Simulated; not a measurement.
# Band gap in an electric field: 1T-BiSI bilayer, AA

Runs of 1T-BiSI bilayer, AA, by PBEsol; each point is a run of its own. Spin–orbit coupling is left out, which changes the bands of Bi strongly.

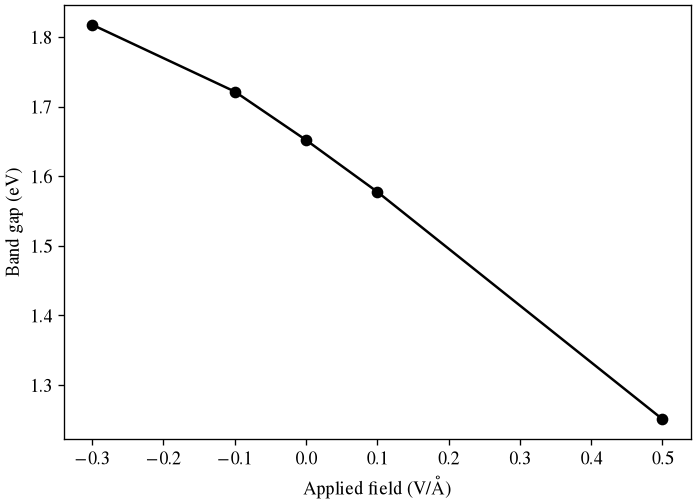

Without a field the gap is 1.65 eV; at 0.5 V/Å it is 1.25 eV.

Unless a measurement is named, the values are calculated.

Measured cost of this study's runs, whether or not they are used above (PBEsol-D3(BJ), BiSI, 6 atoms, k-mesh 12×12×1, cutoff 420 eV), all on 4 threads of Intel Xeon 6975P-C (Granite Rapids), shared host:

| run | runs | wall time |
| --- | --- | --- |
| SCF, bands and DOS | 2 | 17 s each |
| SCF and bands | 3 | 10 to 11 s each |
